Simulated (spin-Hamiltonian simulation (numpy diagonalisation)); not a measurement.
# χT and magnetisation of Fe³⁺

Computed from a spin Hamiltonian for Fe³⁺ in a powder, as isolated centres without exchange between them. Spin S = 5/2; g = 2.0113; D = 16800 MHz. χ is taken as moment over field at 1 T.

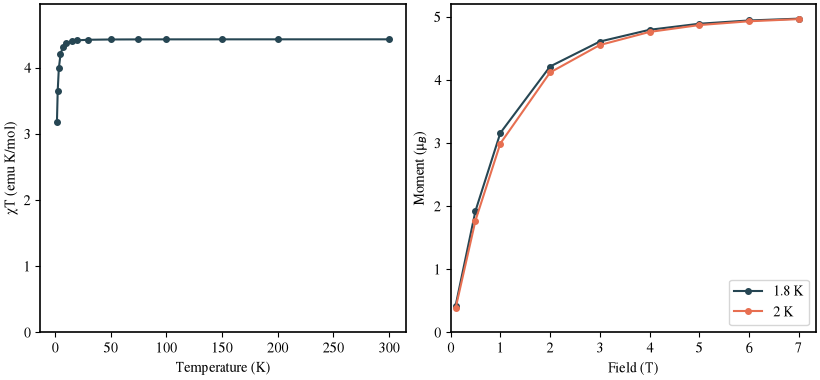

At 300 K χT is 4.426 emu K/mol, an effective moment of 5.95 μ_B. Free spins with S = 5/2 and these g values give the same: N_A μ_B² g² S(S + 1)/3k_B = 4.426. On cooling to 1.8 K it falls by 28 %. Saturation in the field of 1 T would account for 24 %; the rest comes from the zero-field splitting, which leaves mainly its lowest levels filled. At 1.8 K and 7 T the moment is 4.97 μ_B, close to the saturation value g S = 5.03 μ_B.
